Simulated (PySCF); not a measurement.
Consider C5H13FSi2 (SMILES C=CC([SiH3])([SiH3])CCF).

```xyz
21

C    -1.3543   -0.0825   -2.0296
C    -0.8449   -0.6416   -0.9441
C    -0.2333    0.0630    0.2194
Si   -1.6688    0.3485    1.4632
Si    0.5730    1.7387   -0.2594
C     0.7932   -0.8592    0.8880
C     1.9898   -1.1688   -0.0002
F     2.8408   -0.0883   -0.0607
H    -1.3379    0.9830   -2.1844
H    -1.8104   -0.6717   -2.8077
H    -0.8983   -1.7225   -0.8443
H    -2.6835    1.1982    0.8477
H    -1.1413    0.9553    2.6868
H    -2.2618   -0.9499    1.8016
H     1.3216    1.6032   -1.5061
H     1.4267    2.1683    0.8456
H    -0.4778    2.7462   -0.4461
H     0.3274   -1.8135    1.1530
H     1.1660   -0.4056    1.8089
H     1.6830   -1.3832   -1.0288
H     2.5818   -2.0007    0.3970
```

Geometry: GFN2-xTB.

Level of theory: PBE0/pcSseg-1, SCF density, gas phase, non-relativistic (PySCF 2.14.0).

What will maps of the electron density and electron localisation function show?

Answer. C–C (1.32 Å): the density is about 2.3 e/Å³ at the midpoint; the ELF peaks at about 0.95 between the atoms: a multiple bond.
C–H (1.08 Å): the density is about 2 e/Å³ at the midpoint; the ELF climbs to about 1 towards the hydrogen, as it does in any bond to H (a covalent bond by its length).
C–C (1.49 Å): the density is about 1.7 e/Å³ at the midpoint; the ELF peaks at about 0.95 between the atoms, as expected for a covalent bond.

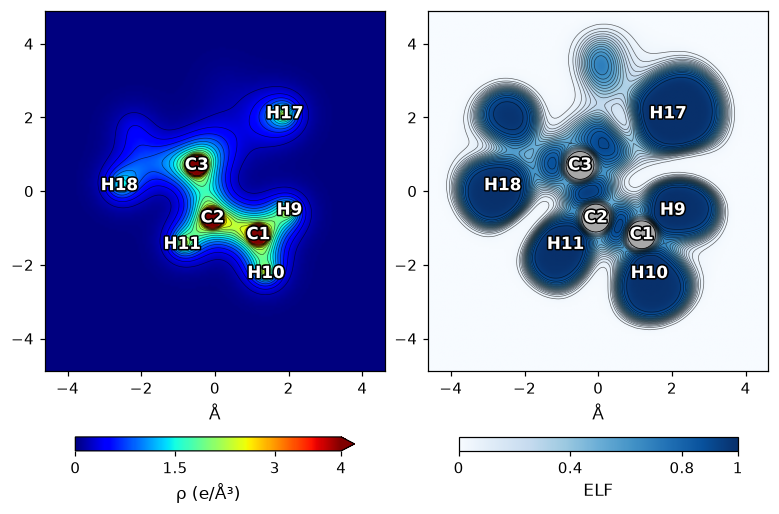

Computed electron density and electron localisation function on the plane of atoms C1, C2 and C3, in this order. Grey discs cover the atomic cores in the ELF map. 

Cost: the PBE0/pcSseg-1 NMR shielding run behind this (21 atoms in its input) took 87 s of wall time on one thread of Arm Neoverse N1, with a peak memory of 0.89 GiB. The host was shared, so the time is rough.
